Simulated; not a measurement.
# Mo/GaN/TaN: conductance against the thickness of the layer, part 2 of 10

Aim: the conductance of Mo/GaN/TaN junctions as the barrier thickens. The lower electrode is Mo bcc(001), the upper one TaN rock salt(001); the barrier is GaN zinc blende(001) (Ga and Ga faces). In the first transport cell, after relaxation, the nearest pair of electrode and barrier is Mo–Ga at 2.81 Å, at a slant, at the lower face and Ta–Ga at 2.73 Å, at a slant, at the upper one. All share a net of side 3.217 Å, which strains the lower electrode by +2.1 %, the upper one by +2.9 % and the barrier by +0.0 %, against typed lattice constants near PBE's. The first steps treat the bulk electrodes alone.

PBE DFT, plane waves, PAW files (the session's first sound run).

So far: The starting structure; Layer spacing of the electrode, 2 atoms, electrode Mo bcc(001).

### Step 3. The strained electrode, 4 atoms, electrode TaN rock salt(001)

System of this step: TaN. It takes space group I4/mmm (No. 139, tetragonal). The conventional cell has a = 3.217 Å, b = 3.217 Å, c = 4.329 Å, α = 90.00°, β = 90.00°, γ = 90.00°. Nearest to N lie 6 Ta at 2.16 to 2.27 Å. Nearest to Ta lie 6 N at 2.16 to 2.27 Å. Farther neighbours and most contacts between anions are not listed.

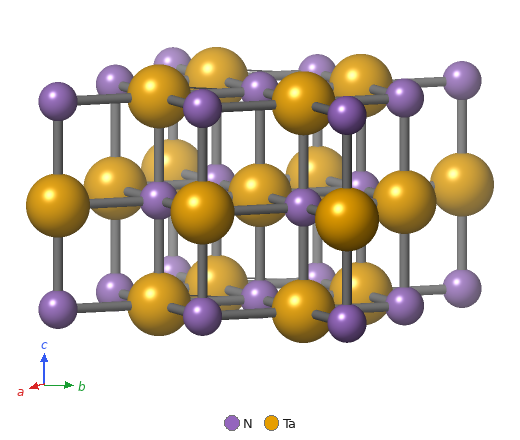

The cell of this step (nitrogen purple, tantalum orange). 2×2×1 cells are drawn. Some periodic images of atoms are drawn too.

The electrode is held to the junction's net and relaxed along the normal; its spacing is used for the ideal lead layers.

Input file input.yaml:

```yaml
crystal:
  lattice:
    - [3.217, 0.0, 0.0]
    - [0.0, 3.217, 0.0]
    - [0.0, 0.0, 4.3293324789]
  atoms:
    - { symbol: "N", position: [0.0, 0.0, 0.0] }
    - { symbol: Ta, position: [0.5, 0.5, 0.0] }
    - { symbol: "N", position: [0.5, 0.5, 0.5] }
    - { symbol: Ta, position: [0.0, 0.0, 0.5] }
kpoints:
  mp_grid: { grid: [10, 10, 7] }
scf:
  occupations: { method: fermi_dirac, width: 0.1 }
  max_iter: 150
hamiltonian:
  xc: pbe
relax:
  f_tol: 0.01
  max_steps: 40
  cell: { fix: [a, b, angles] }
```

Command:

```bash
dft run input.yaml --threads 8 --pin off --max-ram 24576MiB --backend cpu --events-out ev --progress --plain --runs-dir out
```

Numbers of over 12 decimals in the logs are rounded to 6 here.

Output:

```text
[...]
Crystal: 4 atoms, lattice volume = 44.805 Å³
Basis set: ecut = 420 eV, 879 PW (Γ), exchange–correlation on 48×48×60 points (8 copies of the dense FFT grid, shifted against one another)
Bands: 22, of which v1, the nominal top of the filled ones, is band 18 counted from 1 (17 counted from 0)
Symmetry: 32 space group operations
[...]
k-points: 84 of 700
[...]
SCF iter   1: F=—  HF=-20635.685761 eV  |F-HF|=—  |Δ(HF+E_count)|=         —  Δρ=2.85e-3  dr2=1.94e-3  ethr=1.77e-3  ⟨swp⟩=5.2  Hψ=17496  notcnv=0  defer=1
[...]
SCF iter   6: F=-20635.685612 eV  HF=-20635.685612 eV  |F-HF|=1.09e-10  |Δ(HF+E_count)|=   8.24e-9  Δρ=3.01e-6  dr2=1.78e-9  ethr=7.89e-11  ⟨swp⟩=2.4  Hψ=6313  notcnv=0
SCF 1 converged in 6 iterations: F = -20635.685612 eV  dr2 = 1.78e-9
[...]
relax step   1: F+E_penalty+E_count = -20635.68561181 eV  Δ(F+E_penalty+E_count) = +0.000e0 eV  max|allowed force component| = 3.486e-29 eV/Å  Δτ_max = 0.0000 Å  P = -9.796 GPa  Ω = 44.805 Å³  fix = [a, b, alpha, beta, gamma]  reactions: a -18.539, b -18.539 GPa  (6 SCF iters, dr2 threshold 1.00e-7 eV, accepted)
Crystal: 4 atoms, lattice volume = 45.267 Å³
Basis set: ecut = 420 eV, 887 PW (Γ), exchange–correlation on 48×48×60 points (8 copies of the dense FFT grid, shifted against one another)
Bands: 26, of which v1, the nominal top of the filled ones, is band 18 counted from 1 (17 counted from 0)
[...]
SCF iter   6: F=-20635.694952 eV  HF=-20635.694952 eV  |F-HF|=0.00e0  |Δ(HF+E_count)|=   1.87e-9  Δρ=1.16e-6  dr2=4.52e-10  ethr=2.26e-11  ⟨swp⟩=1.2  Hψ=6016  notcnv=0
SCF 2 converged in 6 iterations: F = -20635.694952 eV  dr2 = 4.52e-10
relax step   2: F+E_penalty+E_count = -20635.69495202 eV  Δ(F+E_penalty+E_count) = -9.340e-3 eV  max|allowed force component| = 4.408e-29 eV/Å  Δτ_max = 0.0000 Å  P = -13.384 GPa  Ω = 45.267 Å³  energy of the carried Pulay correction = -1.427e-3 eV  fix = [a, b, alpha, beta, gamma]  reactions: a -20.024, b -20.024 GPa  (6 SCF iters, dr2 threshold 4.00e-7 eV, accepted)
Crystal: 4 atoms, lattice volume = 45.261 Å³
[...]
SCF iter   6: F=-20635.694973 eV  HF=-20635.694973 eV  |F-HF|=1.09e-11  |Δ(HF+E_count)|=  3.27e-11  Δρ=7.45e-8  dr2=1.43e-12  ethr=1.00e-12  ⟨swp⟩=1.3  Hψ=4730  notcnv=0
SCF 3 converged in 6 iterations: F = -20635.694973 eV  dr2 = 1.43e-12
relax step   3: F+E_penalty+E_count = -20635.69497282 eV  Δ(F+E_penalty+E_count) = -2.080e-5 eV  max|allowed force component| = 2.317e-30 eV/Å  Δτ_max = 0.0000 Å  P = -13.339 GPa  Ω = 45.261 Å³  energy of the carried Pulay correction = -1.409e-3 eV  fix = [a, b, alpha, beta, gamma]  reactions: a -20.006, b -20.006 GPa  (6 SCF iters, dr2 threshold 2.64e-8 eV, accepted)
[...]
relax step   4: F+E_penalty+E_count = -20635.69648181 eV  Δ(F+E_penalty+E_count) = -1.509e-3 eV  max|allowed force component| = 2.971e-30 eV/Å  Δτ_max = 0.0000 Å  P = -13.289 GPa  Ω = 45.261 Å³  fix = [a, b, alpha, beta, gamma]  reactions: a -19.975, b -19.975 GPa  stress off target by 8.53e-2 GPa on what of the cell is left free  SCF on the basis re-selected at this cell (its energy is not comparable with the rows above)  (6 SCF iters)
[...]
relax step   5: F+E_penalty+E_count = -20635.69646706 eV  Δ(F+E_penalty+E_count) = +1.475e-5 eV  max|allowed force component| = 4.376e-30 eV/Å  Δτ_max = 0.0000 Å  P = -13.327 GPa  Ω = 45.267 Å³  energy of the carried Pulay correction = -1.618e-5 eV  fix = [a, b, alpha, beta, gamma]  reactions: a -19.991, b -19.991 GPa  (6 SCF iters, dr2 threshold 1.82e-8 eV, accepted)
[...]
SCF iter   7: F=-20635.696473 eV  HF=-20635.696473 eV  |F-HF|=1.46e-11  |Δ(HF+E_count)|=  6.55e-11  Δρ=3.66e-7  dr2=2.76e-11  ethr=1.00e-12  ⟨swp⟩=3.1  Hψ=7026  notcnv=0
SCF 6 converged in 7 iterations: F = -20635.696473 eV  dr2 = 2.76e-11
relax step   6: F+E_penalty+E_count = -20635.69647285 eV  Δ(F+E_penalty+E_count) = -5.797e-6 eV  max|allowed force component| = 2.145e-30 eV/Å  Δτ_max = 0.0000 Å  P = -13.327 GPa  Ω = 45.267 Å³  fix = [a, b, alpha, beta, gamma]  reactions: a -19.991, b -19.991 GPa  stress off target by 9.63e-4 GPa on what of the cell is left free  SCF on the basis re-selected at this cell (its energy is not comparable with the rows above)  (7 SCF iters)
[...]
SCF converged after 7 iterations
Free energy (F): -20635.696473 eV
[...]
Internal energy: -20635.639963 eV  (E = F + TS)
E sigma→0 (E₀):  -20635.668218 eV
Entropy (-TS):   -0.056509 eV (-14.127 meV/atom)
Fermi energy:    20.246457 eV
[...]
--- Stress (GPa, compression-positive) ---
      -19.991218      -0.000000       0.000000
       -0.000000     -19.991218       0.000000
        0.000000       0.000000       0.000963
  P = ⅓ Tr σ = -13.3272 GPa (-133.272 kbar)
--- Relaxed structure (4 steps of the walk, 4 accepted, 2 SCFs on fresh bases) ---
[...]
cell:  # Å, volume = 45.2666 Å³
    - [3.217, 0, 0]
    - [0, 3.217, 0]
    - [0, 0, 4.373974]
  atoms:
    - { symbol: N, position: [0.0, 0, 0] }
    - { symbol: Ta, position: [0.5, 0.5, 0] }
    - { symbol: N, position: [0.5, 0.5, 0.5] }
    - { symbol: Ta, position: [0.0, 0, 0.5] }
```

The job ended after 4.3 s (8 threads of Arm Neoverse V1, shared host; peak memory 0.44 GiB; 29 s of CPU time).

Relaxation path:

| step | energy less that of the first step (eV) | largest force component (eV/Å) | pressure (GPa) | volume (Å³) |
| --- | --- | --- | --- | --- |
| 1 | 0.0000 | 0.0000 | -9.80 | 44.80 |
| 2 | -0.0093 | 0.0000 | -13.38 | 45.27 |
| 3 | -0.0094 | 0.0000 | -13.34 | 45.26 |
| 4* | -0.0109 | 0.0000 | -13.29 | 45.26 |
| 5 | -0.0109 | 0.0000 | -13.33 | 45.27 |
| 6* | -0.0109 | 0.0000 | -13.33 | 45.27 |

Relaxation steps marked * repeat the geometry before them on a plane-wave basis chosen anew for their cell, so energy and pressure can jump there.

Forces are held to the 32 operations that the run works with; a distortion that breaks them can't arise in this run.

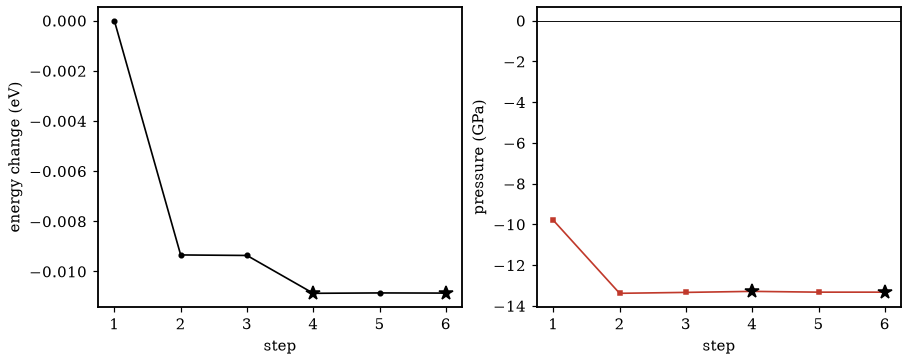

Energy and pressure along the relaxation. Stars mark steps on a basis chosen anew.

| conventional cell, symmetrised | before | after | change |
| --- | --- | --- | --- |
| a (Å) | 3.217 | 3.217 | +0.0 % |
| b (Å) | 3.217 | 3.217 | +0.0 % |
| c (Å) | 4.329 | 4.374 | +1.0 % |
| volume (Å³/atom) | 11.20 | 11.32 | +1.0 % |

Final coordinates:

```cif
data_structure
_symmetry_space_group_name_H-M 'P 1'
_symmetry_Int_Tables_number 1
_cell_length_a 3.2170
_cell_length_b 3.2170
_cell_length_c 4.3740
_cell_angle_alpha 90.000
_cell_angle_beta 90.000
_cell_angle_gamma 90.000
_cell_volume 45.27
loop_
_atom_site_label
_atom_site_type_symbol
_atom_site_fract_x
_atom_site_fract_y
_atom_site_fract_z
_atom_site_occupancy
N1 N 0.00000 0.00000 0.00000 1
Ta2 Ta 0.50000 0.50000 0.00000 1
N3 N 0.50000 0.50000 0.50000 1
Ta4 Ta 0.00000 0.00000 0.50000 1
```

Numbers from this step:

```
free energy  : -20635.6965 eV
Fermi energy : 20.25 eV
pressure     : -13.33 GPa
```

(Continued in part 3 of 10.)

[Logs are printed without paths, hosts, clocks, repeated set-up lines and the standing remarks that a program may print on its own settings, such as how far it seeks lower states.]

[Hosts, paths, dates, database ids (printed as entryN), source tags and the programs' standing remarks are cut or masked in the printed files.]
